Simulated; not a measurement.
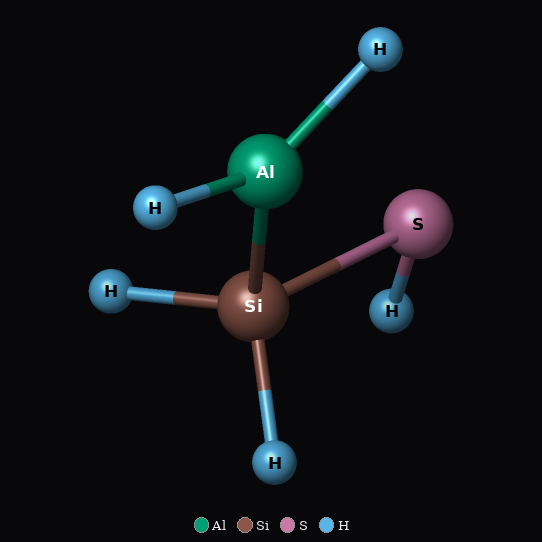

The picture shows the input geometry.

Input:

```yaml
crystal:
  periodic: [false, false, false]
  atoms:
    - {symbol: Al, position_ang: [-1.211763, 0.916696, -0.996163]}
    - {symbol: Si, position_ang: [0.643546, 0.023785, 0.345493]}
    - {symbol: S, position_ang: [0.204985, -2.042578, 0.740512]}
    - {symbol: H, position_ang: [-2.432425, -0.009854, -1.406386]}
    - {symbol: H, position_ang: [-1.181107, 2.437318, -1.453171]}
    - {symbol: H, position_ang: [0.805256, 0.769651, 1.628322]}
    - {symbol: H, position_ang: [1.948537, 0.144992, -0.368918]}
    - {symbol: H, position_ang: [1.315171, -2.297109, 1.454613]}
basis:
  gaussian: {orbitals: "6-31G*"}
hamiltonian: {xc: {name: BLYP}, dispersion: d4}
md: {timestep: 1 fs, n_steps: 50, ensemble: nve, temperature: 500, initial_velocities: maxwell_boltzmann, seed: 919}
```

Command:

```sh
dft run in.yaml --threads 2 --pin off --events-out ev --progress --plain --max-ram 4352MiB
```

Output (its end):

```
mean field -25389.17404772 eV, -933.0349368533 hartree, gradient 2.3e-5 eV, S^2 0.000000; 0 other end points of the search recorded, 0 dependent functions left out
the calculation of the forces begins
reference -25389.17443636 eV, -933.0349511357 hartree; 24, 24 occupied and 43, 43 virtual orbitals, 848 factors
md step    49: t =    49.00 fs  T =   294.8 K  F+E_penalty+E_count = -25389.52802334 eV  E_kin = 0.228632 eV  conserved = -25389.29939139 eV  (25 SCF iters, 3 dispersion substeps)
these checks for a lower state are left out or cut short: starts, cluster_reference, orbital_swaps, neighbouring_geometries, increment
848 factors; their error is unknown
mean field -25389.16646382 eV, -933.0346581504 hartree, gradient 2.4e-5 eV, S^2 0.000000; 0 other end points of the search recorded, 0 dependent functions left out
the calculation of the forces begins
reference -25389.16685257 eV, -933.0346724367 hartree; 24, 24 occupied and 43, 43 virtual orbitals, 848 factors
848 factors; their error is unknown
mean field -25389.16646382 eV, -933.0346581504 hartree, gradient 2.3e-5 eV, S^2 0.000000; 1 other end points of the search recorded, 0 dependent functions left out
the calculation of the forces begins
reference -25389.16685257 eV, -933.0346724367 hartree; 24, 24 occupied and 43, 43 virtual orbitals, 848 factors
md step    50: t =    50.00 fs  T =   286.8 K  F+E_penalty+E_count = -25389.52071025 eV  E_kin = 0.222399 eV  conserved = -25389.29831161 eV  (24 SCF iters, 3 dispersion substeps)
Total energy: -25389.52109900 eV, -933.0476907528 hartree
Atom 0 at    -1.241867     1.001716    -1.067211 Å, force     0.524148    -0.404474     1.019404 eV/Å
Atom 1 at     0.606656     0.012797     0.361168 Å, force    -0.118387    -0.304564    -1.197381 eV/Å
Atom 2 at     0.263380    -2.118646     0.775232 Å, force    -0.979538     0.231893    -0.626512 eV/Å
Atom 3 at    -2.684090     0.419030    -0.964816 Å, force    -0.464494    -0.304985    -0.159777 eV/Å
Atom 4 at    -1.015476     2.411088    -1.668193 Å, force     0.173829     0.554956    -0.445326 eV/Å
Atom 5 at     0.857971     0.767978     1.567745 Å, force    -0.197465     0.532394     1.113750 eV/Å
Atom 6 at     1.950546     0.208381    -0.262666 Å, force     0.146924    -0.158684    -0.334837 eV/Å
Atom 7 at     1.322853    -2.311723     1.543142 Å, force     0.914983    -0.146538     0.630679 eV/Å
Dipole moment:     0.069751     0.219431    -0.106151 e Å
```

The calculation finished and met its thresholds.

The run behind this (8 atoms in its input) took 61 s of wall time on 2 threads of Arm Neoverse V1. The host was shared with other jobs. The program was a development build.
